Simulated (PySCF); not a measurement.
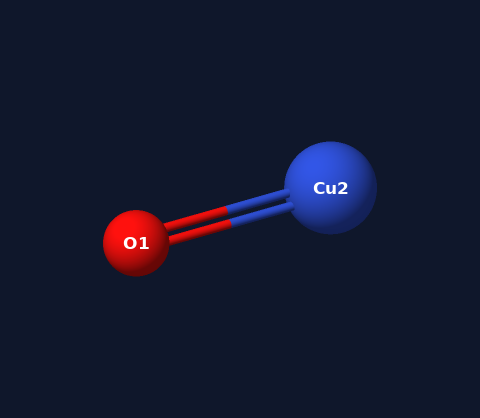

Charge 0, doublet. Computed geometry: PBE0-D3(BJ)/def2-SVP optimisation. No frequency run is at hand to confirm it as a minimum. Other spin states may lie lower. Method: UKS PBE0, IGLO-III on O, def2-TZVP-core on Cu, non-relativistic (PySCF 2.14.0).

Give the isotropic hyperfine couplings (Fermi-contact term alone) of O1, Cu2.

| atom | isotope | a_iso (MHz) |
| --- | --- | --- |
| O1 | 17O | −24.1 |
| Cu2 | 63Cu | −745.7 |

The run warned: orbitally degenerate or nearly so: second-order g, spin-orbit hyperfine and D do not apply.

Time and hardware: the PySCF run behind this (2 atoms in its input) needed 20 s of wall time on one thread of AMD EPYC 9R45, with a peak memory of 0.52 GiB. The host was shared with other jobs, which can slow a run.
